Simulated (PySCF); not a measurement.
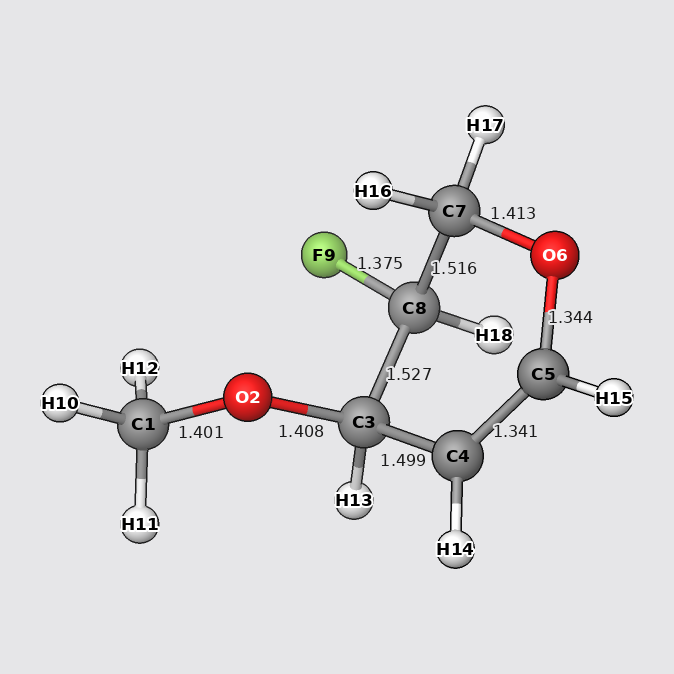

Bond lengths are marked in Å; every bond is drawn as one stick. The geometry was computed by an optimisation with PBE0-D3(BJ)/def2-SVP. No frequency run is at hand to confirm it as a minimum.

Which of the marked bonds are single, double, triple or aromatic?

Answer. C1–O2 single; O2–C3 single; C3–C4 single; C3–C8 single; C4–C5 double; C5–O6 single; O6–C7 single; C7–C8 single; C8–F9 single.

Write the SMILES.

Answer. CO[C@@H]1C=COC[C@@H]1F

The PBE0-D3(BJ)/def2-SVP geometry optimisation behind this (18 atoms in its input) needed 7.1 min (wall time) on one thread of Intel Xeon at 2.5 GHz, with a peak memory of 0.82 GiB. The host was shared with other jobs.
